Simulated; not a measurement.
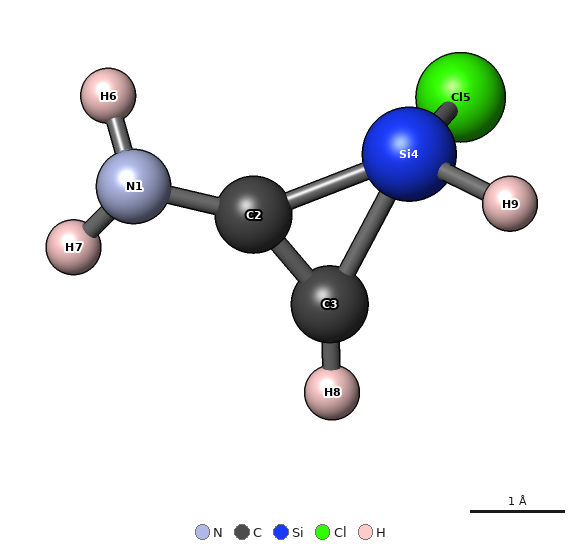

Starting structure of C₂H₄ClNSi (coarse preliminary run). Style: ball-and-stick. Shown face on.

The start comes from a force field.

Method: RKS PBE-D4/def2-SVP.

Input
```yaml
crystal:
  periodic: [false, false, false]
  atoms:
    - {symbol: N, position_ang: [0.395200, 0.675700, 1.566200]}
    - {symbol: C, position_ang: [0.104200, 0.017000, 0.440600]}
    - {symbol: C, position_ang: [-0.820700, -0.709800, -0.162500]}
    - {symbol: Si, position_ang: [0.753600, -0.446400, -1.157000]}
    - {symbol: Cl, position_ang: [-0.036400, 0.837400, -2.561900]}
    - {symbol: H, position_ang: [0.893500, 1.582800, 1.412400]}
    - {symbol: H, position_ang: [-0.465600, 0.899600, 2.108100]}
    - {symbol: H, position_ang: [-1.726900, -1.102100, -0.044600]}
    - {symbol: H, position_ang: [0.991400, -1.800500, -1.618400]}
basis:
  gaussian: {orbitals: def2-SVP}
hamiltonian: {xc: pbe, dispersion: d4}
relax: {f_tol: 0.03, max_steps: 200}
```

Run as
```bash
dft run in.yaml --threads 4 --pin off --events-out ev --progress --plain --max-ram 10444MiB
```

What does the optimiser find from here?

Over 8 accepted moves (10 points after the start) the energy falls by 140.6 kJ/mol. The largest force component goes from 4.3 to 0.015 eV/Å. The line search rejected the trial steps at points 6, 8 of the run, counted from 0. The atom that moves furthest after the best rigid fit is H9 (0.52 Å). Largest moves by element: H 0.52 Å, Cl 0.48 Å, Si 0.43 Å, N 0.16 Å, C 0.16 Å. Near-neighbour distances that change, for instance: C3–H8 0.994 → 1.100 Å, C3–Si4 1.881 → 1.795 Å, C2–C3 1.322 → 1.377 Å, Si4–H9 1.450 → 1.496 Å. Among the angles between lasting bonds that change: C3–Si4–Cl5 97.3° → 123.7°, C3–Si4–H9 100.1° → 126.3°, C2–Si4–Cl5 108.0° → 121.9°. The run took 9 s on 4 threads of Intel Xeon Platinum 8488C, on a shared host.

History of the run:

```json
{"step": "0", "E − E(0), kJ/mol": "0.00", "largest force component, eV/Å": "4.3460", "note": ""}
{"step": "1", "E − E(0), kJ/mol": "-74.56", "largest force component, eV/Å": "1.7559", "note": ""}
{"step": "2", "E − E(0), kJ/mol": "-113.99", "largest force component, eV/Å": "1.0109", "note": ""}
{"step": "3", "E − E(0), kJ/mol": "-135.17", "largest force component, eV/Å": "0.4583", "note": ""}
{"step": "4", "E − E(0), kJ/mol": "-138.43", "largest force component, eV/Å": "0.2415", "note": ""}
{"step": "5", "E − E(0), kJ/mol": "-139.41", "largest force component, eV/Å": "0.3034", "note": ""}
{"step": "6", "E − E(0), kJ/mol": "-137.87", "largest force component, eV/Å": "0.4508", "note": "rejected"}
{"step": "7", "E − E(0), kJ/mol": "-140.33", "largest force component, eV/Å": "0.1072", "note": ""}
{"step": "8", "E − E(0), kJ/mol": "-140.30", "largest force component, eV/Å": "0.1757", "note": "rejected"}
{"step": "9", "E − E(0), kJ/mol": "-140.52", "largest force component, eV/Å": "0.0442", "note": ""}
{"step": "10", "E − E(0), kJ/mol": "-140.55", "largest force component, eV/Å": "0.0145", "note": ""}
```

Final geometry:

```xyz
9

N     0.2829    0.7832    1.5158
C     0.0246    0.0783    0.3953
C    -0.9578   -0.7505   -0.0980
Si    0.3575   -0.5188   -1.2976
Cl    0.2023    0.7385   -2.9661
H     1.1001    1.3867    1.5704
H    -0.4178    0.8769    2.2533
H    -1.9271   -1.1325    0.2554
H     1.4237   -1.5081   -1.6456
```

After the run, drawn alike:

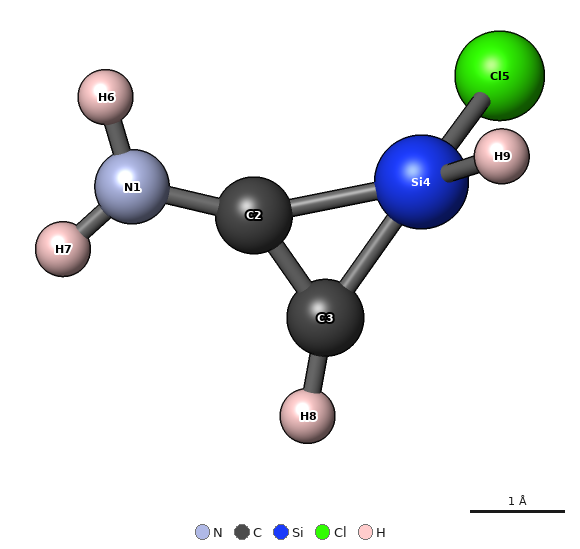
